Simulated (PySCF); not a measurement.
C₄H₆O₂Si: excited-state calculation

C₄H₆O₂Si, computed with TDA mPW1PW91/def2-SVPD, vertical, gas phase, core orbitals frozen in the response (PySCF 2.14.0).

The geometry comes from this level: GFN2-xTB. It belongs to a series of runs on one base structure; here: mPW1PW91/def2-SVPD; 25 states, TDA; grid level 4; conv 1e-06.

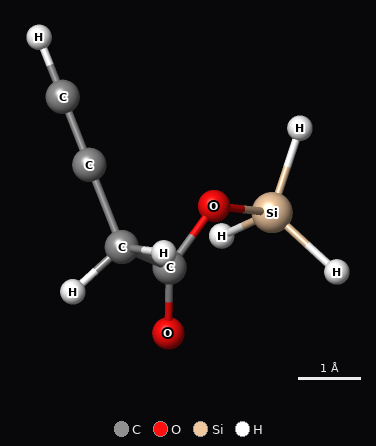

**Figure 1.** The input geometry (ball-and-stick view, seen at a tilt). Bond lengths as drawn: C–C 1.20 to 1.52 Å, C–H 1.05 to 1.10 Å, C–O 1.20 to 1.32 Å, H–Si 1.45 to 1.46 Å and O–Si 1.66 Å.

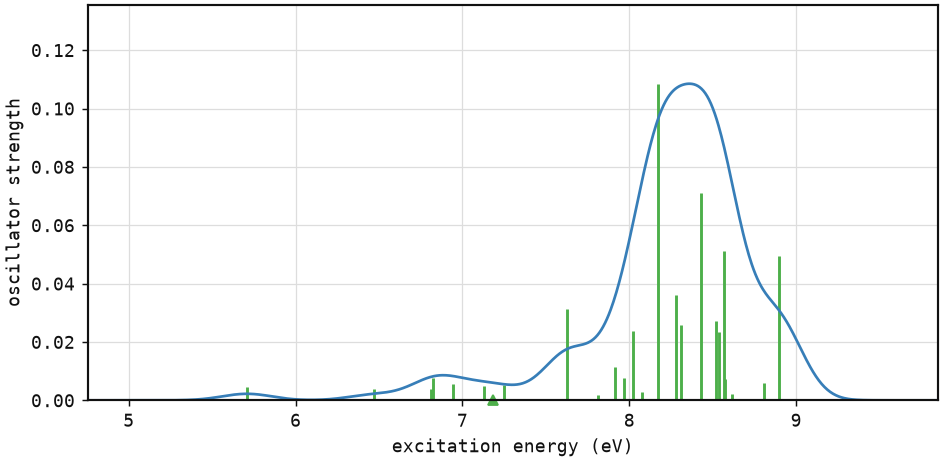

**Figure 2.** Computed excitations as sticks (degenerate states added up, dark ones marked on the axis), with a Gaussian envelope of 0.35 eV full width at half maximum, scaled to the tallest. Of the 25 states the lowest lies at 5.71 eV (f = 0.005); the strongest line is at 8.17 eV, or 152 nm (f = 0.108).

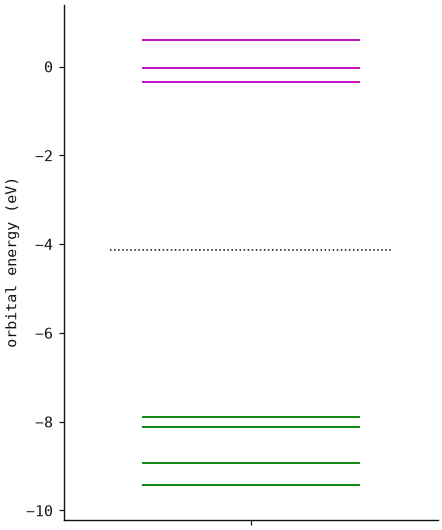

**Figure 3.** Orbital energies near the frontier; the dotted line parts filled from empty levels, and levels within 0.02 eV of each other stand side by side. Highest filled −7.90 eV, lowest empty −0.36 eV, 7.54 eV apart.

These pictures come from the run below.

### The input
```
{"job": {"kind": "uv", "xc": "mPW1PW91", "basis": "def2-SVPD", "nstates": 25, "ntriplets": 2, "tda": true, "scf": {"conv": 1e-06}, "grid": 4}, "charge": 0, "multiplicity": 1}
C      2.491331     1.375482     0.126856
C      1.983932     0.348452    -0.216898
C      1.347838    -0.888055    -0.617028
C     -0.125744    -0.913885    -0.249599
O     -0.696547    -1.896583     0.140294
O     -0.731050     0.246156    -0.423585
Si    -2.345394     0.483001    -0.097107
H      2.947649     2.271929     0.422863
H      1.415163    -0.993664    -1.705203
H      1.839848    -1.746162    -0.152772
H     -3.127038    -0.336556    -1.016224
H     -2.612544     0.141954     1.294050
H     -2.391833     1.908418    -0.384623
```

The first line tells a small driver script what to run in PySCF; the rest is the geometry in Å.

Launched with:
```bash
OMP_NUM_THREADS=1 python <driver script> task.json out
```

### Output
```
final grid: 294120 points
cycle   1  E = -595.3922414996  dE =  1.102e+00  |g| = 9.440e-01  |ddm| = 8.184e+00
cycle   2  E = -595.0592554382  dE =  3.330e-01  |g| = 1.629e+00  |ddm| = 4.364e+00
cycle   3  E = -595.5529535444  dE = -4.937e-01  |g| = 2.685e-01  |ddm| = 2.812e+00
cycle   4  E = -595.5663207747  dE = -1.337e-02  |g| = 9.579e-02  |ddm| = 4.361e-01
cycle   5  E = -595.5679610663  dE = -1.640e-03  |g| = 2.489e-02  |ddm| = 1.455e-01
cycle   6  E = -595.5680942501  dE = -1.332e-04  |g| = 9.832e-03  |ddm| = 6.054e-02
cycle   7  E = -595.5681168947  dE = -2.264e-05  |g| = 2.929e-03  |ddm| = 1.702e-02
cycle   8  E = -595.5681188410  dE = -1.946e-06  |g| = 3.601e-04  |ddm| = 4.918e-03
cycle   9  E = -595.5681188712  dE = -3.013e-08  |g| = 1.187e-04  |ddm| = 1.215e-03
converged SCF energy = -595.5681188712

Static polarisability (au): isotropic 75.431, principal 59.946 76.518 89.828

Singlet excitations
state   eV       nm        f      main configurations
  1   5.7083    217.2   0.00453   H->L 0.71, H-2->L 0.24
  2   6.4668    191.7   0.00382   H-1->L 0.78, H-1->L+3 0.10
  3   6.8084    182.1   0.00396   H-2->L 0.43, H->L 0.18, H-1->L+4 0.11
  4   6.8245    181.7   0.00781   H->L+1 0.25, H->L+4 0.23, H->L+3 0.21
  5   6.9432    178.6   0.00551   H->L+1 0.58, H->L+4 0.18
  6   7.1272    174.0   0.00482   H-1->L+3 0.34, H-1->L+5 0.14, H->L+4 0.12
  7   7.1830    172.6   0.00062   H-1->L+4 0.22, H->L+3 0.16, H-2->L 0.15
  8   7.2472    171.1   0.00513   H-1->L+1 0.76, H-1->L+3 0.08
  9   7.6293    162.5   0.03144   H->L+2 0.55, H->L+5 0.15, H-2->L+1 0.12
 10   7.8136    158.7   0.00196   H-2->L+1 0.61, H->L+2 0.17
 11   7.9169    156.6   0.01157   H-1->L+2 0.55, H-1->L+5 0.25
 12   7.9655    155.7   0.00761   H-3->L+1 0.64
 13   8.0219    154.6   0.02373   H->L+5 0.27, H->L+3 0.17, H->L+4 0.13
 14   8.0732    153.6   0.00274   H-4->L 0.58, H-3->L+1 0.17, H-6->L 0.09
 15   8.1715    151.7   0.10850   H-3->L 0.52, H-2->L+1 0.13
 16   8.2820    149.7   0.03615   H-1->L+5 0.27, H-1->L+2 0.21, H-1->L+3 0.12
 17   8.3077    149.2   0.02595   H->L+6 0.24, H->L+8 0.13, H-1->L+5 0.12
 18   8.4309    147.1   0.07107   H-4->L+1 0.82
 19   8.5182    145.6   0.02727   H->L+7 0.37, H-2->L+4 0.14, H-1->L+8 0.10
 20   8.5382    145.2   0.02334   H-1->L+6 0.29, H-1->L+8 0.29, H-2->L+3 0.12
 21   8.5660    144.7   0.05114   H-2->L+3 0.34, H->L+6 0.20, H->L+8 0.09
 22   8.5734    144.6   0.00722   H->L+7 0.38, H-2->L+2 0.22, H-2->L+4 0.09
 23   8.6134    143.9   0.00213   H->L+8 0.52, H->L+6 0.24, H-2->L+2 0.08
 24   8.8076    140.8   0.00608   H-2->L+4 0.36, H-2->L+2 0.28
 25   8.8948    139.4   0.04938   H-3->L+2 0.78, H-5->L+1 0.09

Triplet excitations (Tamm-Dancoff, eV): 5.1423 5.4212
```

### Results in brief

```csv
quantity,value
outcome,converged
total energy,−595.568119 hartree
HOMO,−7.90 eV
LUMO,−0.36 eV
dipole moment,1.61 D
mean polarisability,75.43 a.u.
lowest singlet excitation,5.71 eV
hardware,"1 CPU thread, shared host"
wall time,67 s
peak memory,0.86 GiB
```

### Notes

Settings chosen away from the usual ones: mPW1PW91/def2-SVPD; 25 states, TDA; grid level 4; conv 1e-06.

Hardware: one thread of Arm Neoverse N1. The machine was shared with other jobs.
